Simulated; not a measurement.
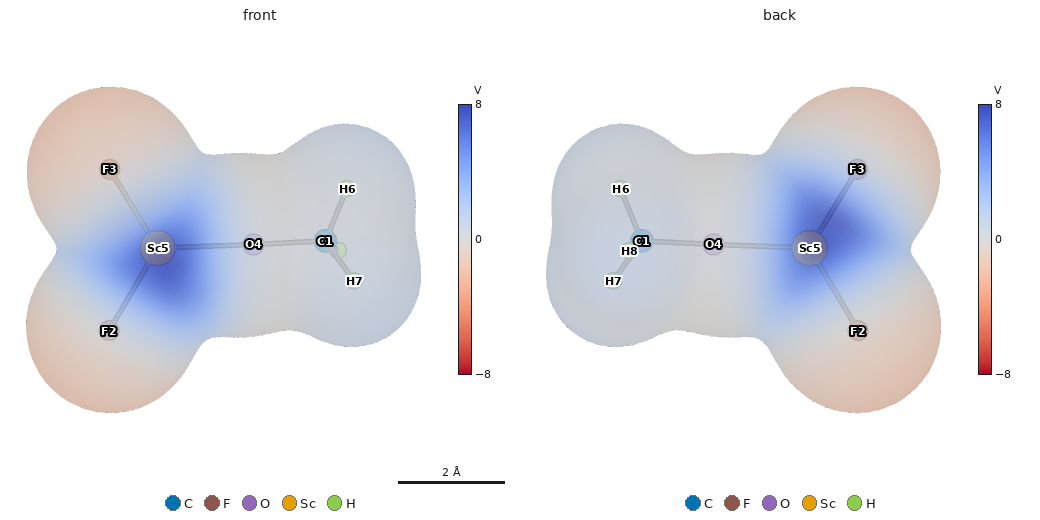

Figure. CH3F2OSc. The electrostatic potential painted on the density surface at 0.002 e/bohr³, seen from the front and from behind; the colour scale runs from red (negative) to blue (positive).

Geometry: PBE0-D4/def2-SVP.

These are results of isolated molecule in a Gaussian basis; Kohn-Sham density functional theory, functional PBE0, not measurements.

Input

```
crystal:
  periodic: [false, false, false]
  atoms:
    - {symbol: C, position_ang: [-0.915952, -0.533859, 0.976235]}
    - {symbol: F, position_ang: [0.927859, -0.051761, -3.044407]}
    - {symbol: F, position_ang: [1.935446, 2.191445, -1.059266]}
    - {symbol: O, position_ang: [-0.137761, -0.009273, -0.037415]}
    - {symbol: Sc, position_ang: [0.906914, 0.708756, -1.377354]}
    - {symbol: H, position_ang: [-0.871362, 0.088463, 1.889128]}
    - {symbol: H, position_ang: [-1.976440, -0.606433, 0.672379]}
    - {symbol: H, position_ang: [-0.583972, -1.552092, 1.250471]}
basis:
  gaussian: {orbitals: def2-TZVPD}
output: {forces: true, orbitals: {seedname: orbitals}}
hamiltonian: {xc: {name: PBE0}}
```

Run with:

```sh
dft run input.yaml --threads 2 --pin off --max-ram 5220MiB --events-out events.jsonl --progress --plain --runs-dir runs
```

Question: Describe the electrostatic potential map.

Answer: The most negative region (about −1.4 V) lies over F2 and F3, the most positive (about +7.4 V) over Sc5.

Question: What dipole moment does the calculation give?

Answer: Its dipole moment is 2.32 D.

Run time: the run behind this (8 atoms in its input) took 5.4 s of wall time on 2 threads of Intel Xeon 6975P-C (Granite Rapids). The host was shared, and the program was a development build.
